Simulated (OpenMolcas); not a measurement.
CO: excited-state calculation (part 1 of 4)

System: CO.
Method: CASPT2/cc-pVDZ-DK, DKH2 (OpenMolcas 26.06).

The geometry comes from this level: PBE0-D4/def2-TZVP.

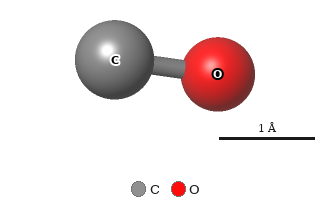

*The structure as given in the input (ball-and-stick view, seen at a tilt).*

## Results in brief

| quantity | value |
| --- | --- |
| outcome | converged |
| total energy | −113.101172 hartree |
| CASSCF energy | −112.922455 hartree |
| basis functions | 28 |
| hardware | 1 thread of Intel Xeon (Granite Rapids), 64 GiB of memory available, shared host |
| wall time | 3.6 s |
| peak memory | 0.37 GiB |

## Notes

Settings chosen away from the usual ones: prwf set to 0.2 (from default).

## Input file
```
* CO CASPT2

&GATEWAY
 Coord
 2
 angstrom
 C        0.479900      -0.155100       0.247200
 O       -0.479900       0.155100      -0.247200
 Basis = cc-pVDZ-DK
 Group = NoSym

&SEWARD
 Relativistic = R02E00

&RASSCF
 FileOrb = $CurrDir/step2.RasOrb
 Spin = 1
 Nactel = 8 0 0
 Inactive = 3
 Ras2 = 7
 CIRoot = 5 5 1
 OrbListing = NoCore
 PRWF = 0.2

&CASPT2
 Multistate = all
 NoMultistate
```

Launched with:
```bash
export MOLCAS_MEM=1860
pymolcas step9.input > step9.log
```

## What the program printed
```
--- Start Module: gateway ---

                                              &GATEWAY

                       available to each process: 1.9 GB of memory, 1 thread

++    Symmetry information:
      ---------------------

                    Character Table for C1

                             E
                    a        1  x, y, xy, Rz, z, xz, Ry, yz, Rx, I
--

++    Basis set information:
      ----------------------

      Basis set label: C.CC-PVDZ-DK.........

      Electronic valence basis set:
      ------------------
      Associated Effective Charge   6.000000 au
      Associated Actual Charge      6.000000 au
      Nuclear Model: Point charge

      Shell  nPrim  nBasis  Cartesian Spherical Contaminant
         s       9       3        X
         p       4       2        X
         d       1       1                 X

      Basis set label: O.CC-PVDZ-DK.........

      Electronic valence basis set:
      ------------------
      Associated Effective Charge   8.000000 au
      Associated Actual Charge      8.000000 au
      Nuclear Model: Point charge

      Shell  nPrim  nBasis  Cartesian Spherical Contaminant
         s       9       3        X
         p       4       2        X
         d       1       1                 X
--

++    Molecular structure info:
      -------------------------

                    ************************************************
                    **** Cartesian Coordinates / bohr, angstrom ****
                    ************************************************

     Center  Label                x              y              z                     x              y              z
        1      C1               0.906880      -0.293097       0.467140              0.479900      -0.155100       0.247200
        2      O2              -0.906880       0.293097      -0.467140             -0.479900       0.155100      -0.247200
--

            Nuclear Potential Energy             22.61178329 au

--- Stop Module: gateway /rc=_RC_ALL_IS_WELL_ ---

--- Start Module: seward ---

                                              &SEWARD

                       available to each process: 1.9 GB of memory, 1 thread

               SEWARD will generate:
                  Multipole Moment integrals up to order  2
                  Kinetic Energy integrals
                  Nuclear Attraction integrals (point charge)
                  One-Electron Hamiltonian integrals
                  Velocity integrals
                  Relativistic Douglas-Kroll-Hess integrals:
                    - Parametrization         : EXP
                    - DKH order of Hamiltonian: 2
                    - DKH order of Properties : 0
                         - multipole moment operators
                         - electric potential operators
                         - contact operators
                  Orbital angular momentum around ( -0.1294   0.0418  -0.0667 )
                  Velocity quadrupole around ( -0.1294   0.0418  -0.0667 )
                  Two-Electron Repulsion integrals

                   Integrals are discarded if absolute value <: 1.00E-14
                   Integral cutoff threshold is set to       <: 1.00E-16

            Nuclear Potential Energy             22.61178329 au

      Basis set specifications :
      Symmetry species         a
      Basis functions           28

--- Stop Module: seward /rc=_RC_ALL_IS_WELL_ ---

--- Start Module: rasscf ---

                                              &RASSCF

                       available to each process: 1.9 GB of memory, 1 thread

      Header of the ONEINT file:
      --------------------------

      OrdInt status: non-squared

      Cartesian coordinates in angstrom:
      -----------------------------------------------------
      No.  Label        X            Y            Z
      -----------------------------------------------------
       1   C1         0.47990000  -0.15510000   0.24720000
       2   O2        -0.47990000   0.15510000  -0.24720000
      -----------------------------------------------------
      Nuclear repulsion energy =   22.61178329

++    Wave function specifications:
      -----------------------------

      Number of closed shell electrons           6
      Number of electrons in active shells       8
      Max number of holes in RAS1 space          0
      Max nr of electrons in RAS3 space          0
      Number of inactive orbitals                3
      Number of active orbitals                  7
      Number of secondary orbitals              18
      Spin quantum number                      0.0
      State symmetry                             1
--

++    Orbital specifications:
      -----------------------

      Symmetry species                           1
                                                 a
      Frozen orbitals                            0
      Inactive orbitals                          3
      Active orbitals                            7
      RAS1 orbitals                              0
      RAS2 orbitals                              7
      RAS3 orbitals                              0
      Secondary orbitals                        18
      Deleted orbitals                           0
      Number of basis functions                 28
--

++    CI expansion specifications:
      ----------------------------

      Number of CSFs                           490
      Number of spin combinations              630
      Number of determinants                  1225
      Number of root(s) required                 5
      Root chosen for geometry opt.              5
      CI roots used                              1     2     3     4     5
      weights                                0.200 0.200 0.200 0.200 0.200
      highest root included in the CI            5
      max. size of the explicit Hamiltonian    200
--

++    Optimization specifications:
      ----------------------------

      RASSCF algorithm: Conventional
      Maximum number of macro iterations       200
      Maximum number of SX iterations          100
      Threshold for RASSCF energy            1.000E-08
      Threshold for max MO rotation          1.000E-01
      Threshold for max BLB element          1.000E-04
      Level shift parameter                  5.000E-01
      Make Quasi-Newton update
--

      The MO-coefficients are taken from the file:
      step2.RasOrb
      Title: RASSCF average (pseudo-natural) orbitals

      Total molecular charge    0.00

      ************************************************************************************************************************
      *                                            Wave function control section                                             *
      ************************************************************************************************************************

                                         RASSCF iterations: Energy and convergence statistics
                                         ----------------------------------------------------

          iter iter root      energy       change     param      element    value   shift minimum  type update hh:mm:ss
 Nr of preliminary CI iterations:   4
        1   1    5    0  -112.62763792    0.00E+00   3.90E-04    3   7 1  5.40E-05   0.00   0.00    SX    NO    0:00:00
        2   1    4    0  -112.62763795   -2.82E-08*  1.65E-04    4  15 1  1.63E-05   0.00   0.00    SX    NO    0:00:00
        3   1    4    0  -112.62763796   -6.96E-09   1.19E-04    3  10 1  9.18E-06   0.00   0.00    SX    NO    0:00:00
        4   6    4    0  -112.62763943   -1.48E-06*  1.69E-04    7  23 1  4.26E-05   0.00   0.00    SX    NO    0:00:00
        5   3    4    0  -112.62763944   -1.00E-08*  2.19E-04    3  22 1  1.85E-05   0.00   1.54    QN   YES    0:00:00
        6   3    4    0  -112.62763945   -4.70E-09   1.91E-04    3  10 1 -1.18E-05   0.00   1.28    QN   YES    0:00:00
      Convergence after  6 iterations
        7   1    4    0  -112.62763945   -1.45E-09   1.91E-04    7  23 1 -1.12E-05   0.00   1.28    QN   YES    0:00:00

      ************************************************************************************************************************
                                                      Wave function printout:
                       occupation of active orbitals, and spin coupling of open shells (u,d: Spin up or down)
      ************************************************************************************************************************

      Note: transformation to natural orbitals
      has been made, which may change the order of the CSFs.

      printout of CI-coefficients larger than  0.20 for root  1
      energy=    -112.922455
      conf/sym  1111111     Coeff  Weight
             1  2222000   0.96574 0.93265

      printout of CI-coefficients larger than  0.20 for root  2
      energy=    -112.577070
      conf/sym  1111111     Coeff  Weight
             4  222u0d0   0.95067 0.90377

      printout of CI-coefficients larger than  0.20 for root  3
      energy=    -112.577070
      conf/sym  1111111     Coeff  Weight
             2  222ud00   0.95067 0.90377

      printout of CI-coefficients larger than  0.20 for root  4
      energy=    -112.533232
      conf/sym  1111111     Coeff  Weight
            13  22u20d0  -0.68598 0.47057
            31  2u22d00   0.68591 0.47047

      printout of CI-coefficients larger than  0.20 for root  5
      energy=    -112.528371
      conf/sym  1111111     Coeff  Weight
            11  22u2d00   0.67567 0.45654
            33  2u220d0  -0.67568 0.45654

      Natural orbitals and occupation numbers for root  1
      sym 1:   1.984044   1.954584   1.954584   1.972971   0.057656   0.057655   0.018505

      Natural orbitals and occupation numbers for root  2
      sym 1:   1.965800   1.971073   1.939852   1.014398   0.064045   1.026915   0.017917

      Natural orbitals and occupation numbers for root  3
      sym 1:   1.965800   1.939852   1.971073   1.014398   1.026915   0.064045   0.017917

      Natural orbitals and occupation numbers for root  4
      sym 1:   1.987947   1.495212   1.495105   1.971285   0.518419   0.518523   0.013508

      Natural orbitals and occupation numbers for root  5
      sym 1:   1.988149   1.502636   1.502638   1.933120   0.530053   0.530055   0.013348

      ************************************************************************************************************************
      *                                                    Final results                                                     *
      ************************************************************************************************************************

++    Final optimization conditions:
      ------------------------------

      Average CI energy                            -112.62763945
      RASSCF energy for state  5                   -112.52837083
      Super-CI energy                                -0.00000000
      RASSCF energy change                            0.00000000
      Max change in MO coefficients              -4.192E-04
      Max non-diagonal density matrix element     1.912E-04
      Maximum BLB matrix element                 -1.124E-05
      (orbital pair   7,  23 in symmetry   1)
      Norm of electronic gradient            9.563E-02
--

      Final state energy(ies):
      ------------------------

::    RASSCF root number  1 Total energy:   -112.92245524
::    RASSCF root number  2 Total energy:   -112.57706976
::    RASSCF root number  3 Total energy:   -112.57706953
::    RASSCF root number  4 Total energy:   -112.53323190
::    RASSCF root number  5 Total energy:   -112.52837083

++    Molecular orbitals:
      -------------------

      Pseudonatural active orbitals and approximate occupation numbers

      Molecular orbitals for symmetry species 1: a

      Orbital                 1         2         3         4         5         6         7         8         9        10
      Energy           -20.7008  -11.3152   -1.3771   -0.9619   -0.6038   -0.6038   -0.4459    0.1025    0.1025    1.0997
      Occ. No.           2.0000    2.0000    2.0000    1.9760    1.7614    1.7614    1.5828    0.4506    0.4507    0.0171
```
